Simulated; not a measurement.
CH3BrFNSSi: several calculations on one system

### Relaxation

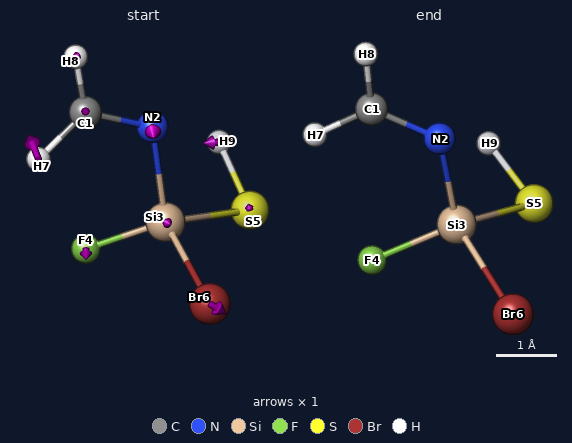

The structure of CH₃BrFNSSi before (left) and after (right) a relaxation, at one scale. The purple arrows give the displacements, at their true length.

The picture is a ball-and-stick view, seen from a free direction.

The run was meant to prepare an end point of a later path (hydrogen shift) calculation, from a guessed geometry; whether the relaxed structure still is that end point isn't judged here.

All numbers below come from RKS PBE0-D4/def2-SVP. Set-up: no spin polarisation; force threshold 0.02 eV/Å; at most 50 steps.

Q: Summarise the run.

A: The largest move after the best rigid fit is that of H7, 0.70 Å. Largest moves by element: H 0.70 Å, N 0.39 Å, Br 0.37 Å, F 0.22 Å, Si 0.15 Å, S 0.12 Å. Near-neighbour distances that change, for instance: Si3–F4 1.500 → 1.625 Å, C1–H8 1.045 → 1.105 Å, C1–N2 1.318 → 1.266 Å, N2–Si3 1.759 → 1.732 Å. Bond angles that change, for instance: C1–N2–Si3 117.8° → 124.5°, N2–Si3–S5 106.9° → 111.7°, N2–C1–H7 120.5° → 124.4°. Among other motions, torsion angles change about N2–Si3 by about 35°. The energy falls by 0.588 eV in 19 accepted moves (21 points after the start). Largest force component: 5.1 eV/Å at the start, 0.015 eV/Å at the end. The line search rejected the trial steps at points 4, 12 of the run, counted from 0. The forces were under the threshold at step 17 (counted from 0), but the run went on from there. The run took 62 s on 2 threads of Intel(R) Xeon(R) 6975P-C (Granite Rapids) (shared host), peak memory 0.38 GiB.

### Relaxation

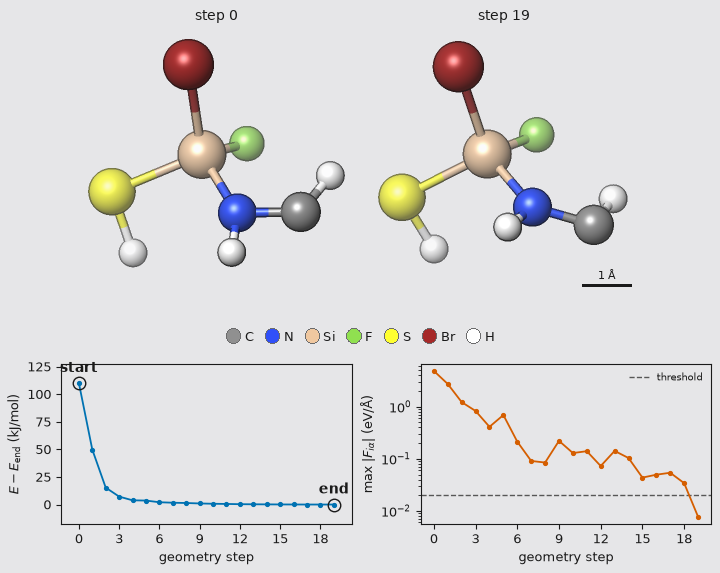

First and last geometry of a relaxation of CH$_{3}$BrFNSSi, with the history of the run. A ball-and-stick model, seen at a tilt.

The run was meant to prepare an end point of a later path (hydrogen shift) calculation, from a guessed geometry; whether the relaxed structure still is that end point isn't judged here.

All numbers below come from RKS PBE0-D4/def2-SVP. Set-up: no spin polarisation; force threshold 0.02 eV/Å; at most 50 steps.

### Did the run converge, and what did it change?

It converged. The atom that moves furthest after the best rigid fit is an H atom (0.67 Å). By element the largest moves are H 0.67 Å, Br 0.36 Å, C 0.32 Å, N 0.24 Å, F 0.22 Å, Si 0.14 Å. Near-neighbour distances that change, for instance: F–Si 1.500 → 1.611 Å, N–Si 1.759 → 1.778 Å, H–S 1.371 → 1.354 Å, H–N 1.040 → 1.024 Å. Among the angles between lasting bonds that change: Si–N–H 148.6° → 115.5°, C–N–H 93.6° → 115.6°, N–C–H 120.5° → 106.0°. Among other motions, torsion angles change about N–Si by about 30°. The energy falls by 110.1 kJ/mol in 19 geometry steps. The largest force component goes from 4.9 to 0.0077 eV/Å.

| step | E − E(0), kJ/mol | largest force component, eV/Å |
| --- | --- | --- |
| 0 | 0.00 | 4.8673 |
| 1 | -60.26 | 2.7337 |
| 2 | -94.73 | 1.2269 |
| 3 | -102.86 | 0.8291 |
| 4 | -106.24 | 0.4118 |
| 5 | -106.46 | 0.6930 |
| 6 | -107.99 | 0.2134 |
| 7 | -108.42 | 0.0910 |
| 8 | -108.68 | 0.0848 |
| 9 | -109.09 | 0.2214 |
| 10 | -109.37 | 0.1291 |
| 11 | -109.54 | 0.1401 |
| 12 | -109.75 | 0.0727 |
| 13 | -109.84 | 0.1419 |
| 14 | -109.92 | 0.1037 |
| 15 | -109.99 | 0.0436 |
| 16 | -110.02 | 0.0496 |
| 17 | -110.06 | 0.0540 |
| 18 | -110.07 | 0.0341 |
| 19 | -110.07 | 0.0077 |

### Path

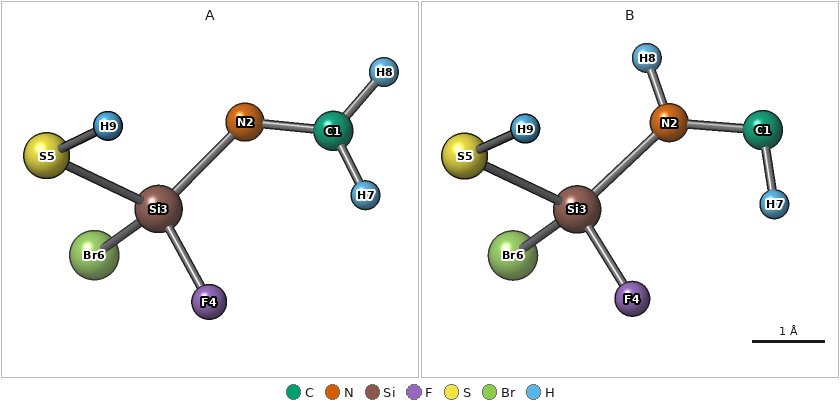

The two relaxed end points of a path for CH3BrFNSSi. A ball-and-stick model, seen from a free direction.

All numbers below come from RKS PBE0-D4/def2-SVP.

Set-up: 7 movable images; climbing image; force threshold 0.05 eV/Å; iteration limit 60.

Start:
```xyz
9

C     0.5745   -1.6647    0.1252
N     0.8885   -0.4386    0.1234
Si   -0.1396    0.8360   -0.4417
F    -1.5418    0.2035   -0.9649
S    -0.4867    2.2832    1.0579
Br    0.8238    1.8516   -2.1319
H    -0.3966   -2.0628   -0.2332
H     1.2918   -2.4177    0.4997
H    -0.9256    1.3632    1.9483
```

End:
```xyz
9

C     0.2444   -2.0996    0.0438
N     0.6897   -0.8530    0.1258
Si   -0.0932    0.6499   -0.4122
F    -1.5315    0.1680   -0.9536
S    -0.2461    2.0720    1.1397
Br    1.0232    1.5946   -2.0464
H    -0.7509   -2.0382   -0.4583
H     1.6066   -0.7393    0.5665
H    -0.8538    1.1993    1.9774
```

> What barrier does the band find between them, and by what path?

Forward barrier 82.3 kcal/mol, backward barrier 43.3 kcal/mol, with image 4 at the top; the reaction energy is +39.0 kcal/mol. A hydrogen atom shifts from one atom to another. Breaking: C1–H8 (1.11 → 1.30 at the top → 1.99 Å). Forming: N2–H8 (2.05 → 1.18 at the top → 1.02 Å). The band converged in 22 iterations, with a climbing image at the top. At the top, the vibrational analysis gives one imaginary mode (2028i cm⁻¹), as a transition state must have.

Energies of the converged images:

```tsv
image	path (Å)	E (kcal/mol)
0	0.00	0.0
1	0.36	0.9
2	0.72	13.8
3	1.08	51.4
4	1.44	82.3
5	1.69	68.8
6	1.94	49.6
7	2.19	40.3
8	2.44	39.0
```

The geometry at the top of the path:

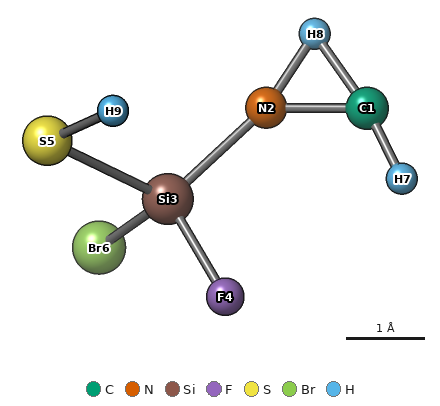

Cost: 6.2 min on 2 threads of Intel(R) Xeon(R) 6975P-C (Granite Rapids) (shared host), peak memory 0.36 GiB.
